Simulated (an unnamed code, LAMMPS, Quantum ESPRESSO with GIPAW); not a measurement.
# Si5Al2Ca4O11N4: predicting 27Al and 43Ca parameters site by site

The model is a silicon aluminium oxynitride glass of 26 atoms, Si5Al2Ca4O11N4, relaxed by DFT.

```
Si Al Ca O N
1.0
     7.22926   -0.00457    0.10533
    -0.00457    7.04034   -0.17649
     0.10533   -0.17649    6.88310
Si Al Ca O N
5 2 4 11 4
Direct
  0.90984 0.03937 0.47012
  0.25376 0.73924 0.84969
  0.17401 0.33282 0.30812
  0.31297 0.07435 0.58686
  0.47980 0.47868 0.55844
  0.84358 0.62152 0.28706
  0.22416 0.75263 0.33653
  0.54773 0.97955 0.13573
  0.04836 0.24456 0.88243
  0.82523 0.73170 0.74732
  0.48873 0.47722 0.06621
  0.45413 0.62002 0.76231
  0.39671 0.92231 0.41778
  0.99624 0.43064 0.20794
  0.30247 0.74385 0.08484
  0.77454 0.10665 0.30254
  0.08925 0.58572 0.81267
  0.83166 0.04872 0.70219
  0.29447 0.22960 0.12366
  0.45605 0.25972 0.63590
  0.71784 0.68469 0.08415
  0.68864 0.53493 0.48153
  0.98422 0.80492 0.41294
  0.31818 0.51556 0.39200
  0.11674 0.18281 0.49120
  0.25080 0.96568 0.78867
```

Atoms are numbered through the whole cell, in this order.

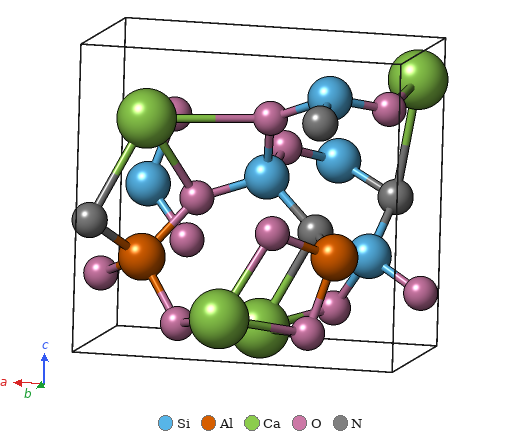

The relaxed model (silicon blue, aluminium orange, calcium green, oxygen pink, nitrogen grey). Some periodic images of atoms are drawn too.

| atom | surroundings | further | mean bond (Å) | bridge angle (°) |
| --- | --- | --- | --- | --- |
| Al6 | Al[4] | NO3; next 1 Al, 3 Si (an anion bridges three) | 1.812 | 141 |
| Al7 | Al[4] | N2O2; next 1 Al, 5 Si (an anion bridges three) | 1.827 | 131 |
| Ca8 | Ca[5] | O5 | 2.373 | - |
| Ca9 | Ca[6] | N2O4 | 2.529 | - |
| Ca10 | Ca[6] | NO5 | 2.475 | - |
| Ca11 | Ca[5] | NO4 | 2.343 | - |

Estimate the calculated NMR parameters of the sites listed (PBE; shieldings by GIPAW, field gradients by a separate PAW run).

σ_iso holds no macroscopic shape term. C_Q is for 27Al and 43Ca.

| atom | σ_iso (ppm) | span (ppm) | C_Q (MHz) | η_Q |
| --- | --- | --- | --- | --- |
| Al6 | 475.5 | 72.7 | -9.11 | 0.71 |
| Al7 | 469.4 | 91.9 | -11.38 | 0.51 |
| Ca8 | 1069 | 87 | 4.23 | 0.88 |
| Ca9 | 1083 | 88 | 4.38 | 0.97 |
| Ca10 | 1029 | 125 | 2.35 | 0.86 |
| Ca11 | 997 | 275 | 8.25 | 0.24 |

A cell this small, quenched at 100 K/ps, samples local units but gives no reliable shares of them. Strain and the lack of motion tend to raise the couplings of tetrahedral and modifier sites above measured ones. Non-bridging oxygen on aluminium is rare in real glasses unless modifiers are in large excess, and a fast quench makes more of it. In tests on four oxide crystals this set-up gave field gradients 4 to 9 % above those of a second PAW code at oxygen, and 6 % below at Al in corundum. The k mesh (2×2×2, shifted) is coarse and was not converged for this cell.

Wall times in the study that this comes from, which may hold more runs than are used here (PBE, Ca4Al2Si5N4O11, 26 atoms, k-mesh 2×2×2), on shared hosts:

| program | run | cutoff | hardware | wall time |
| --- | --- | --- | --- | --- |
| unnamed code | SCF and fields at the nuclei | 420 eV | 2 threads of Intel Xeon at 2.30GHz | 12 s |

Each time is that of one step. Some steps read the files of earlier runs, which need not all be listed here.

[Logs are printed without paths, hosts, clocks, repeated set-up lines and the standing remarks that a program may print on its own settings, such as how far it seeks lower states.]

[Hosts, paths, dates, database ids (printed as entryN), source tags and the programs' standing remarks are cut or masked in the printed files.]

[Where a shifted k mesh is named, it is that of the shielding runs; field gradients and relaxations by the unnamed code can have run on the unshifted mesh.]

[This study's Quantum ESPRESSO runs used a patched development version (8.0dev).]
